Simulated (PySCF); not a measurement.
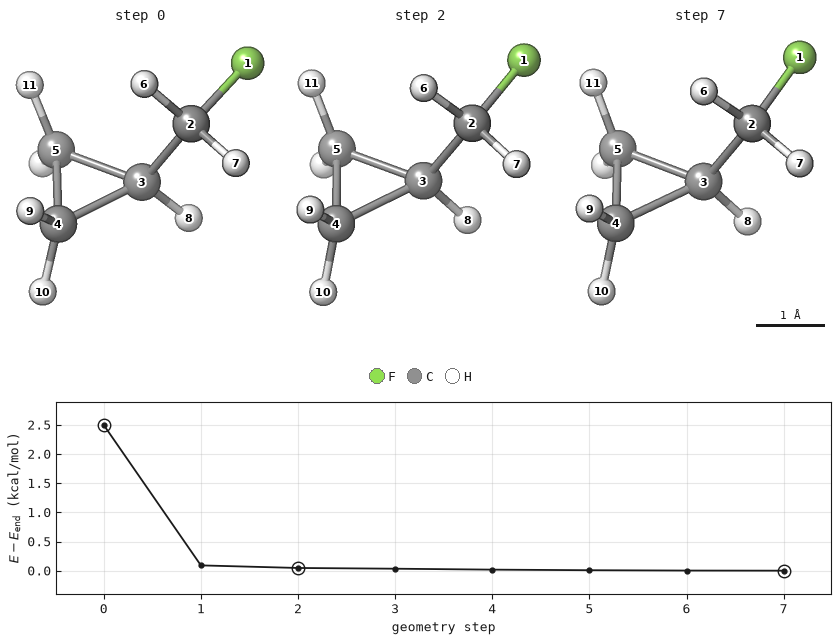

Frames of a relaxation of C$_{4}$H$_{7}$F, marked on the history of the run. The picture is a ball-and-stick view, seen from a free direction.

The start comes from GFN2-xTB. Its atoms were then displaced at random by about 0.01 Å.

Level of theory: PBE0-D3(BJ)/def2-SVP geometry optimisation, gas phase in PySCF. 

**Describe the path.**

The F atom moves most after the best rigid fit: 0.15 Å. By element the largest moves are F 0.15 Å, H 0.14 Å, C 0.04 Å. Near-neighbour distances that change, for instance: C–C 1.454 → 1.501 Å, C–H 1.067 → 1.093 Å, C–C 1.520 → 1.495 Å, C–C 1.484 → 1.499 Å. Among the angles between lasting bonds that change: F–C–H 104.3° → 108.1°, C–C–H 120.3° → 116.8°, C–C–H 111.3° → 114.2°. After 7 geometry steps the energy has fallen by 2.50 kcal/mol. From step 0 to 2: an H atom moves most (0.08 Å), energy −2.45 kcal/mol. From step 2 to 7: the F atom moves most (0.07 Å), energy −0.05 kcal/mol.

Timing: the PBE0-D3(BJ)/def2-SVP geometry optimisation behind this (12 atoms in its input) took 22 s of wall time on one thread of Arm Neoverse V2, with a peak memory of 0.43 GiB. The host was shared, so the time is rough.
